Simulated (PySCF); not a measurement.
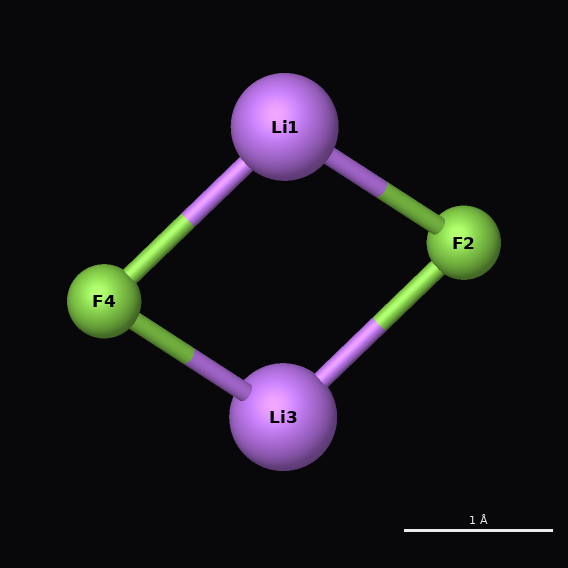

Computed geometry: PBE0-D3(BJ)/def2-SVP optimisation. No frequency run is at hand to confirm it as a minimum.

Describe the coordination of atom 1.

Answer. Li1 has 2 neighbours (F2 at 1.70, F4 at 1.70 Å); the arrangement is bent.

Describe the coordination of atom 2.

Answer. F2 has 2 neighbours (Li1 at 1.70, Li3 at 1.70 Å); the arrangement is bent.

What is the dihedral angle F2–Li1–F4–Li3?

Answer. 0° in size, that is syn (eclipsed).

Time and hardware: the PBE0-D3(BJ)/def2-SVP geometry optimisation behind this (4 atoms in its input) took 8 s (wall time) on one thread (processor not recorded).
